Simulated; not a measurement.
# Si on Ta(110): the work function

The potential energy of an electron, averaged over planes parallel to the surface, for a clean slab of Ta(110) and one with Si on its upper face (PBE). Zero is each slab's Fermi level.

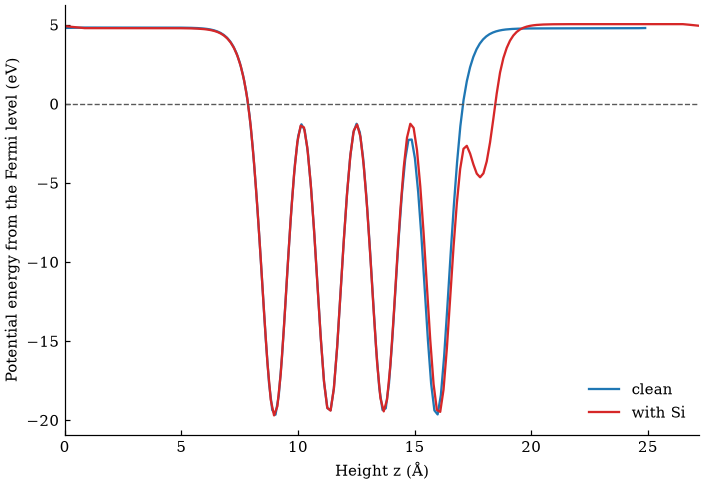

There is one Si atom to 15.5 Å² of surface. Si raises the work function of the covered face from 4.77 to 5.03 eV; the bare lower face of the same slab stays at 4.78 eV. A rise means that the layer carries a dipole with its negative end outwards, of 0.02 e Å for each adsorbate. The slopes at the cell's edges are the counter-step of the dipole correction.

Unless a measurement is named, the values are calculated.

What the underlying runs cost (PBE, cutoff 420 eV), all on 4 threads of Arm Neoverse V1, shared host:

| run | formula | atoms | k-mesh | wall time |
| --- | --- | --- | --- | --- |
| relaxation of atoms | Ta | 4 | 12×12×1 | 19 s |
| relaxation of atoms and DOS | Ta8Si | 18 | 6×6×1 | 9.5 min |
